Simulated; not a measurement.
# Thickness series of a Hf/GaN/TaC junction, part 4 of 7

How fast does the current through Hf/GaN/TaC fall with each added layer? The lower electrode is Hf hcp(0001), the upper one TaC rock salt(111); the barrier is GaN zinc blende(111) (whole bilayers). In the first transport cell, after relaxation, the nearest pair of electrode and barrier is Hf–N at 2.49 Å, at a slant, at the lower face and C–Ga at 2.46 Å, at a slant, at the upper one. All share a net of side 3.2 Å, which strains the lower electrode by +0.0 %, the upper one by +1.0 % and the barrier by -0.5 %, against typed lattice constants near PBE's. The first steps treat the bulk electrodes alone.

PBE DFT, plane waves, PAW files (the session's first sound run).

So far, transmission at the Fermi level (a spin, zone mean): step 5 (transmission over a wide range of energy) 0.00653.

**6. Conductance on a fine mesh, atomic planes in the barrier 4, gap between the electrodes 6.85 Å**

Level of this step: PBE DFT, plane waves, PAW files; ballistic transmission by layer matching between semi-infinite leads.

System of this step: Hf/GaN/TaC. The cell holds 30 atoms: 11 Hf, 2 N, 2 Ga, 8 C and 7 Ta. Its edges and angles: a = 3.200 Å, b = 3.200 Å, c = 63.968 Å, α = 90.0°, β = 90.0°, γ = 120.0°. Regions: left electrode, 11 atoms (11 Hf); barrier, 4 atoms (2 N and 2 Ga); right electrode, 15 atoms (8 C and 7 Ta). Vacuum lies along c.

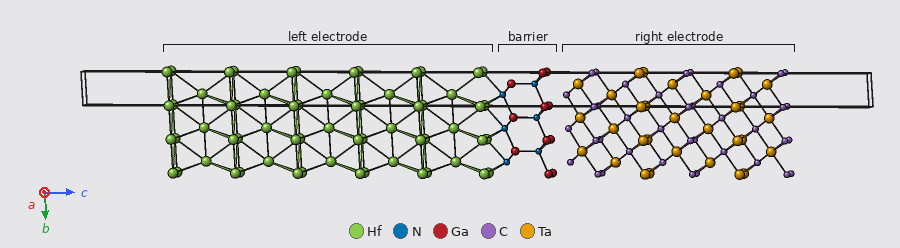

The cell of this step (hafnium green, nitrogen blue, gallium red, carbon purple, tantalum orange). Bonds to atoms that aren't drawn are left out. 1×3×1 cells are drawn. Some periodic images of atoms are drawn too.

The conductance needs T(E) within ten thermal energies of the Fermi level, on steps under 1.5 kT, and a finer mesh (30×30), since the current can rest on few wavevectors.

input.yaml reads:

```yaml
crystal:
  lattice:
    - [3.2, 0.0, 0.0]
    - [-1.6, 2.7712812921, 0.0]
    - [0.0, 0.0, 63.9682797566]
  atoms:
    - { symbol: Hf, position: [0.0, 0.0, 0.1094292363] }
    - { symbol: Hf, position: [0.33333333, 0.66666667, 0.1491253106] }
    - { symbol: Hf, position: [0.0, 0.0, 0.188821385] }
    - { symbol: Hf, position: [0.33333333, 0.66666667, 0.2285174593] }
    - { symbol: Hf, position: [0.0, 0.0, 0.2682135337] }
    - { symbol: Hf, position: [0.33333333, 0.66666667, 0.307909608] }
    - { symbol: Hf, position: [0.0, 0.0, 0.3476056824] }
    - { symbol: Hf, position: [0.33333333, 0.66666667, 0.3873017567] }
    - { symbol: Hf, position: [0.0, 0.0, 0.426997831] }
    - { symbol: Hf, position: [0.33333333, 0.66666667, 0.4666939054] }
    - { symbol: Hf, position: [0.0, 0.0, 0.5055469108] }
    - { symbol: "N", position: [0.33333333, 0.66666667, 0.531607238] }
    - { symbol: Ga, position: [0.66666667, 0.33333333, 0.5449510394] }
    - { symbol: "N", position: [0.66666667, 0.33333333, 0.5745567186] }
    - { symbol: Ga, position: [0.0, 0.0, 0.587338274] }
    - { symbol: C, position: [0.33333333, 0.66666667, 0.6126204992] }
    - { symbol: Ta, position: [0.66666667, 0.33333333, 0.6300446808] }
    - { symbol: C, position: [0.0, 0.0, 0.6500851487] }
    - { symbol: Ta, position: [0.33333333, 0.66666667, 0.6701256166] }
    - { symbol: C, position: [0.66666667, 0.33333333, 0.6901660845] }
    - { symbol: Ta, position: [0.0, 0.0, 0.7102065524] }
    - { symbol: C, position: [0.33333333, 0.66666667, 0.7302470204] }
    - { symbol: Ta, position: [0.66666667, 0.33333333, 0.7502874883] }
    - { symbol: C, position: [0.0, 0.0, 0.7703279562] }
    - { symbol: Ta, position: [0.33333333, 0.66666667, 0.7903684241] }
    - { symbol: C, position: [0.66666667, 0.33333333, 0.810408892] }
    - { symbol: Ta, position: [0.0, 0.0, 0.83044936] }
    - { symbol: C, position: [0.33333333, 0.66666667, 0.8504898279] }
    - { symbol: Ta, position: [0.66666667, 0.33333333, 0.8705302958] }
    - { symbol: C, position: [0.0, 0.0, 0.8905707637] }
kpoints:
  mp_grid: { grid: [12, 12, 1] }
scf:
  occupations: { method: fermi_dirac, width: 0.1 }
  max_iter: 150
hamiltonian:
  xc: pbe
output:
  transmission:
    kmesh: [30, 30]
    e_range: [-0.26, 0.27]
    de: 0.0375
    leads: [[4, 6], [22, 24]]
```

On the command line:

```
> dft run input.yaml --threads 4 --pin off --max-ram 12288MiB --backend cpu --events-out ev --progress --plain --runs-dir out
```

Numbers of over 12 decimals in the logs are rounded to 6 here.

What it wrote:

```text
[...]
Crystal: 30 atoms, lattice volume = 567.277 Å³
Basis set: ecut = 420 eV, 11253 PW (Γ)
Bands: 267, of which v1, the nominal top of the filled ones, is band 223 counted from 1 (222 counted from 0)
Symmetry: 6 space group operations
[...]
k-points: 19 of 144 (time reversal used)
[...]
SCF iter   1: F=—  HF=-252807.779410 eV  |F-HF|=—  |Δ(HF+E_count)|=         —  Δρ=1.82e-2  dr2=3.14e2  ethr=1.77e-3  ⟨swp⟩=6.9  Hψ=20461  notcnv=0  defer=41
[...]
SCF iter  11: F=-252806.214968 eV  HF=-252806.214968 eV  |F-HF|=5.98e-8  |Δ(HF+E_count)|=   2.32e-8  Δρ=1.72e-6  dr2=7.29e-8  ethr=2.25e-11  ⟨swp⟩=13.1  Hψ=21694  notcnv=0
SCF 1 converged in 11 iterations: F = -252806.214968 eV  dr2 = 7.29e-8
[...]
transmission: 452 of 4459 steps passed
transmission: 893 of 4459 steps passed
[...]
transmission: 4459 of 4459 steps passed
SCF converged after 11 iterations
Free energy (F): -252806.214968 eV
[...]
Internal energy: -252805.656911 eV  (E = F + TS)
E sigma→0 (E₀):  -252805.935940 eV
Entropy (-TS):   -0.558056 eV (-18.602 meV/atom)
Fermi energy:    14.018694 eV
[...]
--- Band table (eV; the first three rows and the last of 19) ---
  k-point 0: bands = [... 219 lower, 14.2643, 14.2643, 14.3544, 14.4213, 14.5160, 14.5688, 14.7175, 14.8318, ... 40 higher]
  k-point 1: bands = [... 219 lower, 14.3557, 14.3599, 14.4365, 14.5860, 14.6506, 14.6805, 14.7139, 14.7326, ... 40 higher]
  k-point 2: bands = [... 219 lower, 14.0424, 14.0893, 14.1086, 14.2314, 14.3240, 14.3443, 14.4528, 14.4816, ... 40 higher]
  k-point 18: bands = [... 219 lower, 13.3908, 13.8461, 13.8750, 13.9068, 14.0128, 14.0168, 14.1719, 14.1879, ... 40 higher]
--- Transmission ---
  basis      : 85 plane waves across, 49 finite elements along
  points     : 91, standing for a mesh of 30 x 30
  filling    : by the input's occupations and mesh, since the crystals that have channels conduct as metals do. If one of these is a semiconductor, that mesh has misplaced its level
[...]
filled         : 24.6 meV under the level at which it is neutral
    channels       : 6.733333e-1 a spin
    conductance    : 5.8166e14 S/m² at 300 K; may be off by some 0.1 % by where its bands' edges are placed, 7.5 % from the k-mesh, 1.8 % from the distance to neutral
    slowest decay  : 0.0554 /Å at (0.2000, 0.0000)
[...]
filled         : 21.7 meV under the level at which it is neutral
    channels       : 1.280000e0 a spin
[...]
slowest decay  : 0.0202 /Å at (0.3333, 0.3000)
  junction   : crystal 0 to crystal 1, 20.27 to 47.88 Å
    transmission   : 1.020270e-2 a spin
    conductance    : 8.6047e12 S/m² at 300 K (8.2307e12 on every other point, 8.6668e12 on every other energy)
    error estimate : 0.7 % from the energy spacing and 0.7 % from band edges of the leads and from resonances (wavevectors taken as independent; lower de), 8.8 % from the k-mesh, 21.0 % from the steps of its leads' Hamiltonians or their offsets (lay more layers), 5.0 % from the distance to neutral
    resistance     : 1.1491e-1 Ω µm² beyond half of each lead's own
```

It took 5.6 min on 4 threads of Arm Neoverse V1, shared host; peak memory 4.3 GiB; 21 min of CPU time.

This step gave:

* free energy: -252806.2150 eV
* Fermi energy: 14.02 eV
* transmission at the Fermi level (a spin, zone mean): 0.01020
* channels of the lower lead: 0.6733
* channels of the upper lead: 1.28
* potential step in the lower lead: 32.5 meV
* ballistic conductance of the lower lead: 5.82e14 S/m²
* potential step in the upper lead: 23.8 meV
* ballistic conductance of the upper lead: 1.12e15 S/m²
* junction conductance: 8.60e12 S/m²
* error estimates by source, in the log's order: 0.7, 0.7, 8.8, 21, 5 %
* resistance-area product beyond the leads: 0.1149 Ω um²

One spin. Table of transmission, zone mean by energy, zero at the Fermi level:

```csv
energy (eV),"transmission, zone mean"
-0.260,0.00352
-0.223,0.00375
-0.185,0.00431
-0.147,0.00505
-0.110,0.00640
-0.072,0.00795
-0.035,0.00894
0.003,0.0102
0.040,0.0107
0.077,0.0114
0.115,0.0115
0.152,0.0126
0.190,0.0144
0.228,0.0157
0.265,0.0165
```

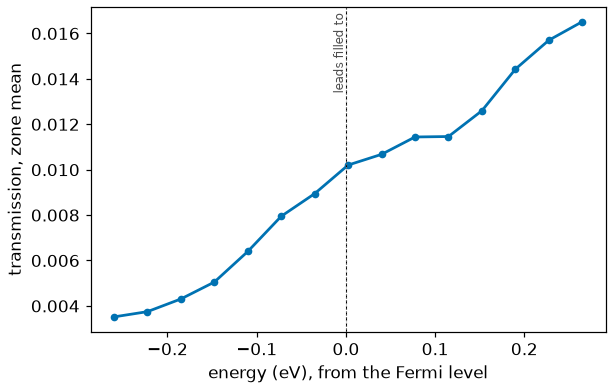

Transmission, zone mean, plotted against energy.

One spin. Open channels, zone mean against energy, zero at the Fermi level:

```csv
energy (eV),lower lead,upper lead
-0.260,0.513,1.19
-0.223,0.52,1.22
-0.185,0.618,1.25
-0.147,0.618,1.25
-0.110,0.644,1.26
-0.072,0.624,1.23
-0.035,0.64,1.25
0.003,0.673,1.28
0.040,0.68,1.31
0.077,0.707,1.33
0.115,0.72,1.35
0.152,0.792,1.38
0.190,0.887,1.39
0.228,0.967,1.37
0.265,1.04,1.37
```

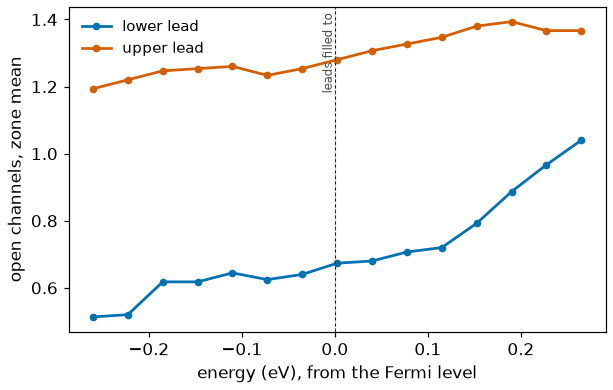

Open channels, zone mean, plotted against energy.

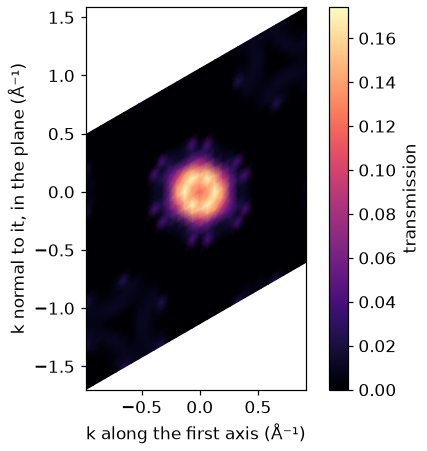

Transmission over k1 and k2. At 0.0025 eV from the Fermi level.

G = 8.6e12 S/m² (1/G = 0.116 Ω µm²). The largest error estimate is 21 %, from the leads' potential steps. In the worse lead the potential repeats within 32 meV, which the program flags as too much for a lead, so G carries that doubt. By hand, Landauer's formula with T at one energy: G = (e²/h) ΣT / A = 3.874e-5 S × 0.0204 / 8.868 Å² = 8.9e12 S/m², with T summed over both spins. The printed value averages T over the Fermi window and is 0.97 times this.

**7. Conductance, 32 atoms**

System of this step: Hf/GaN/TaC. The cell holds 32 atoms: 11 Hf, 3 N, 3 Ga, 8 C and 7 Ta. Its edges and angles: a = 3.200 Å, b = 3.200 Å, c = 66.618 Å, α = 90.0°, β = 90.0°, γ = 120.0°. Regions: left electrode, 11 atoms (11 Hf); barrier, 6 atoms (3 N and 3 Ga); right electrode, 15 atoms (8 C and 7 Ta). Vacuum lies along c.

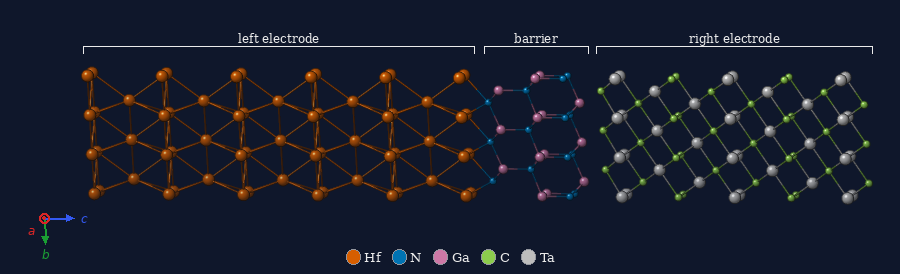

The cell of this step (hafnium orange, nitrogen blue, gallium pink, carbon green, tantalum light grey). Bonds to atoms that aren't drawn are left out. 1×3×1 cells are drawn. Some periodic images of atoms are drawn too.

Barrier layers are added or taken out in the middle, and the relaxed faces stay.

input.yaml reads:

```yaml
crystal:
  lattice:
    - [3.2, 0.0, 0.0]
    - [-1.6, 2.7712812921, 0.0]
    - [0.0, 0.0, 66.6181932423]
  atoms:
    - { symbol: Hf, position: [0.0, 0.0, 0.1050764012] }
    - { symbol: Hf, position: [0.33333333, 0.66666667, 0.14319346] }
    - { symbol: Hf, position: [0.0, 0.0, 0.1813105188] }
    - { symbol: Hf, position: [0.33333333, 0.66666667, 0.2194275776] }
    - { symbol: Hf, position: [0.0, 0.0, 0.2575446364] }
    - { symbol: Hf, position: [0.33333333, 0.66666667, 0.2956616952] }
    - { symbol: Hf, position: [0.0, 0.0, 0.333778754] }
    - { symbol: Hf, position: [0.33333333, 0.66666667, 0.3718958128] }
    - { symbol: Hf, position: [0.0, 0.0, 0.4100128716] }
    - { symbol: Hf, position: [0.33333333, 0.66666667, 0.4481299304] }
    - { symbol: Hf, position: [0.0, 0.0, 0.4854374555] }
    - { symbol: "N", position: [0.33333333, 0.66666667, 0.5104611648] }
    - { symbol: Ga, position: [0.66666667, 0.33333333, 0.5232741815] }
    - { symbol: "N", position: [0.66666667, 0.33333333, 0.5517022172] }
    - { symbol: Ga, position: [0.0, 0.0, 0.5630458265] }
    - { symbol: "N", position: [0.0, 0.0, 0.5914798418] }
    - { symbol: Ga, position: [0.33333333, 0.66666667, 0.6037529772] }
    - { symbol: C, position: [0.66666667, 0.33333333, 0.6280295356] }
    - { symbol: Ta, position: [0.0, 0.0, 0.6447606246] }
    - { symbol: C, position: [0.33333333, 0.66666667, 0.6640039303] }
    - { symbol: Ta, position: [0.66666667, 0.33333333, 0.683247236] }
    - { symbol: C, position: [0.0, 0.0, 0.7024905417] }
    - { symbol: Ta, position: [0.33333333, 0.66666667, 0.7217338474] }
    - { symbol: C, position: [0.66666667, 0.33333333, 0.7409771531] }
    - { symbol: Ta, position: [0.0, 0.0, 0.7602204588] }
    - { symbol: C, position: [0.33333333, 0.66666667, 0.7794637645] }
    - { symbol: Ta, position: [0.66666667, 0.33333333, 0.7987070703] }
    - { symbol: C, position: [0.0, 0.0, 0.817950376] }
    - { symbol: Ta, position: [0.33333333, 0.66666667, 0.8371936817] }
    - { symbol: C, position: [0.66666667, 0.33333333, 0.8564369874] }
    - { symbol: Ta, position: [0.0, 0.0, 0.8756802931] }
    - { symbol: C, position: [0.33333333, 0.66666667, 0.8949235988] }
kpoints:
  mp_grid: { grid: [12, 12, 1] }
scf:
  occupations: { method: fermi_dirac, width: 0.1 }
  max_iter: 150
hamiltonian:
  xc: pbe
output:
  transmission:
    kmesh: [30, 30]
    e_range: [-0.26, 0.27]
    de: 0.0375
    leads: [[4, 6], [24, 26]]
```

What it wrote:

```text
[...]
Crystal: 32 atoms, lattice volume = 590.777 Å³
Basis set: ecut = 420 eV, 11707 PW (Γ)
Bands: 278, of which v1, the nominal top of the filled ones, is band 232 counted from 1 (231 counted from 0)
Symmetry: 6 space group operations
[...]
k-points: 19 of 144 (time reversal used)
[...]
SCF iter   1: F=—  HF=-256975.608060 eV  |F-HF|=—  |Δ(HF+E_count)|=         —  Δρ=1.82e-2  dr2=3.70e2  ethr=1.77e-3  ⟨swp⟩=7.0  Hψ=21389  notcnv=0  defer=50
[...]
SCF iter  11: F=-256973.961124 eV  HF=-256973.961124 eV  |F-HF|=2.41e-8  |Δ(HF+E_count)|=   3.04e-7  Δρ=1.95e-6  dr2=3.42e-8  ethr=2.16e-11  ⟨swp⟩=15.9  Hψ=25679  notcnv=0
SCF 1 converged in 11 iterations: F = -256973.961124 eV  dr2 = 3.42e-8
[...]
transmission: 488 of 4823 steps passed
transmission: 965 of 4823 steps passed
[...]
transmission: 4823 of 4823 steps passed
SCF converged after 11 iterations
Free energy (F): -256973.961124 eV
[...]
Internal energy: -256973.397941 eV  (E = F + TS)
E sigma→0 (E₀):  -256973.679532 eV
Entropy (-TS):   -0.563183 eV (-17.599 meV/atom)
Fermi energy:    13.895274 eV
[...]
--- Band table (eV; the first three rows and the last of 19) ---
  k-point 0: bands = [... 228 lower, 14.1450, 14.1450, 14.2153, 14.2717, 14.3687, 14.4431, 14.5254, 14.6217, ... 42 higher]
  k-point 1: bands = [... 228 lower, 14.2272, 14.2406, 14.3104, 14.4658, 14.5016, 14.5377, 14.5698, 14.5917, ... 42 higher]
  k-point 2: bands = [... 228 lower, 13.9163, 13.9592, 13.9825, 14.0858, 14.1979, 14.2264, 14.3122, 14.3630, ... 42 higher]
  k-point 18: bands = [... 228 lower, 13.2673, 13.7210, 13.7513, 13.7799, 13.8888, 13.8891, 14.0456, 14.0638, ... 42 higher]
--- Transmission ---
  basis      : 85 plane waves across, 53 finite elements along
  points     : 91, standing for a mesh of 30 x 30
[...]
filled         : 23.5 meV under the level at which it is neutral
    channels       : 6.733333e-1 a spin
[...]
slowest decay  : 0.0563 /Å at (0.2000, 0.0000)
[...]
filled         : 21.7 meV under the level at which it is neutral
    channels       : 1.280000e0 a spin
[...]
slowest decay  : 0.0199 /Å at (0.3333, 0.3000)
  junction   : crystal 0 to crystal 1, 19.12 to 50.53 Å
    transmission   : 5.763991e-3 a spin
[...]
resistance     : 2.0053e-1 Ω µm² beyond half of each lead's own
```

The job ended after 6.6 min (4 threads; peak memory 4.6 GiB).

This step gave:

```yaml
free_energy: -256973.9611 eV
fermi_energy: 13.90 eV
transmission_at_the_fermi_level_a_spin_zone_mean: 0.005764
potential_step_in_the_lower_lead: 87.4 meV
potential_step_in_the_upper_lead: 24.3 meV
junction_conductance: 4.95e12 S/m²
error_estimates_by_source_in_the_log_s_order: 1.4, 0.6, 22.6, 45, 4.1 %
resistance_area_product_beyond_the_leads: 0.2005 Ω um²
```

One spin. Transmission, zone mean against energy, zero at the Fermi level:

```csv
energy (eV),"transmission, zone mean"
-0.260,8.0e-4
-0.223,8.5e-4
-0.185,0.00121
-0.147,0.00159
-0.110,0.00230
-0.072,0.00495
-0.035,0.00558
0.003,0.00576
0.040,0.00599
0.077,0.00628
0.115,0.00683
0.152,0.00740
0.190,0.00828
0.228,0.00861
0.265,0.00894
```

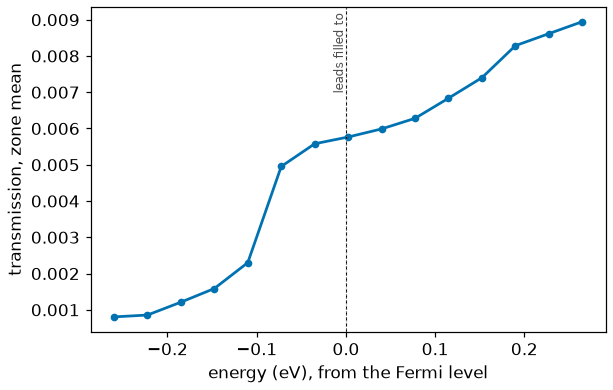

Transmission, zone mean, plotted against energy.

One spin. Open channels, zone mean against energy, zero at the Fermi level:

```csv
energy (eV),lower lead,upper lead
-0.260,0.513,1.19
-0.223,0.533,1.22
-0.185,0.618,1.25
-0.147,0.618,1.25
-0.110,0.644,1.26
-0.072,0.624,1.23
-0.035,0.633,1.25
0.003,0.673,1.28
0.040,0.68,1.31
0.077,0.707,1.33
0.115,0.72,1.35
0.152,0.792,1.38
0.190,0.873,1.39
0.228,0.967,1.37
0.265,1.04,1.37
```

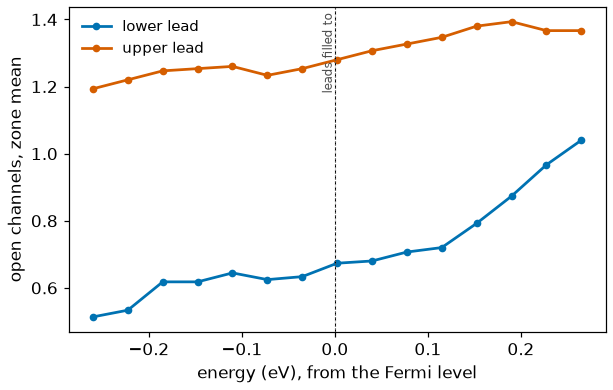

Open channels, zone mean, plotted against energy.

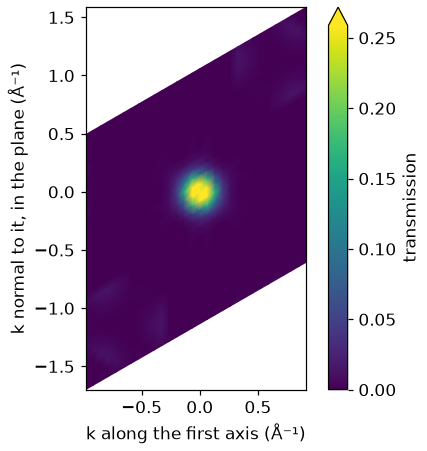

Transmission over k1 and k2. At 0.0025 eV from the Fermi level.

G = 5.0e12 S/m² (1/G = 0.202 Ω µm²), 0.58 times the step before of this kind. The largest error estimate is 45 %, from the leads' potential steps. In the worse lead the potential repeats within 87 meV, which the program flags as too much for a lead, so G carries that doubt.

[end of part 4 of 7]

[Logs are printed without paths, hosts, clocks, repeated set-up lines and the standing remarks that a program may print on its own settings, such as how far it seeks lower states.]

[Hosts, paths, dates, database ids (printed as entryN), source tags and the programs' standing remarks are cut or masked in the printed files.]
